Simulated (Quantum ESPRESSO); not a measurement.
# The band structure of BaClF

A single layer of BaClF with a hexagonal cell, 3.0 Å from its lowest to its highest nuclei; a = 4.202 Å in the plane. The plot shows bands calculated in Quantum ESPRESSO with the PBE functional and spin–orbit coupling (a plane-wave cutoff of 980 eV). Dots are the computed points. Zero is the top of the valence band.

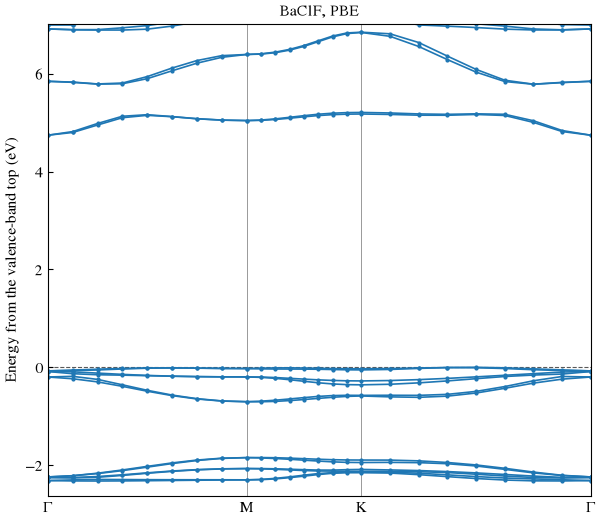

## Read from the plot

1. Where on the path is the highest filled state?
2. Where does the lowest empty state lie?
3. Is the gap on this path direct, and how large is it?

## Answers

1. Between K and Γ (about 50 % of the way from K). Another maximum, between M and K (about 37 % of the way from M), lies only 11 meV lower.
2. At Γ.
3. Indirect, 4.74 eV; the smallest vertical gap is 4.82 eV.

Gaps from PBE tend to fall short of measured ones, often by a third or more.

Measured cost of this study's runs, whether or not they are used above (Quantum ESPRESSO's pw.x, PBE, spin-orbit, BaClF, 3 atoms, cutoff 72 Ry), all on 4 MPI ranks of Arm Neoverse V1, shared host:

| run | k-mesh | wall time |
| --- | --- | --- |
| SCF | 9×9×1 | 90 s |
| bands at fixed density | – | 77 s |

Each time is that of one step. Some steps read the files of earlier runs, which need not all be listed here.

[This study's Quantum ESPRESSO runs used version 7.5.]
